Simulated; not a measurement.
```xyz
5
charge -1, multiplicity 1
B    -2.1063   -1.0870    0.4470
C    -0.8580   -0.4037    0.3503
C     0.2957    0.2281    0.2608
H     1.2531   -0.2819    0.0782
H     0.3982    1.3188    0.3613
```

What structure does this define?

The species is C₂H₂B⁻. The point group is C2v. All atoms lie on one plane. Coordination: 1 C linear; 1 C trigonal planar.

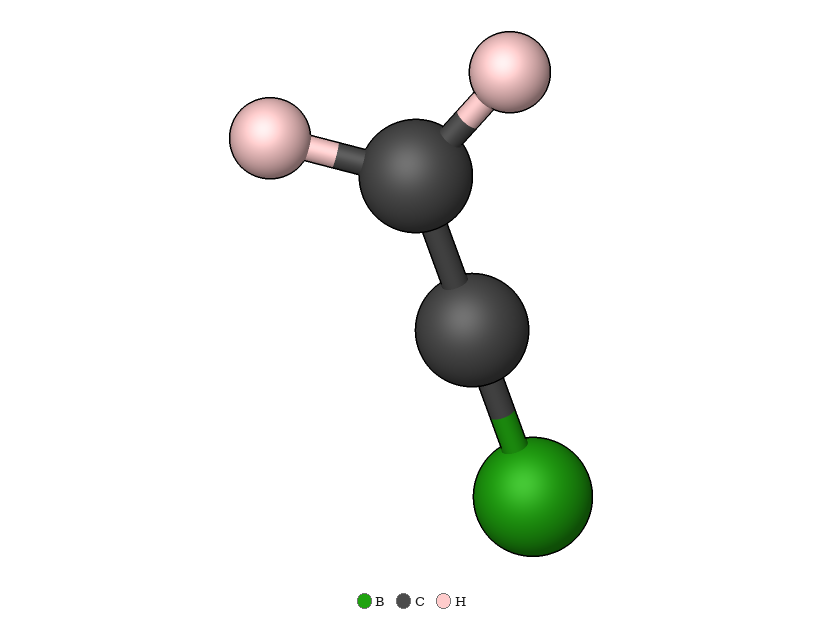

(Drawn from a calculation with the program.)

The PBE-D4/def2-TZVPPD run behind this (5 atoms in its input) needed 1.3 s (wall time) on 2 threads of Arm Neoverse V1. The host was shared, and the program was a development build.
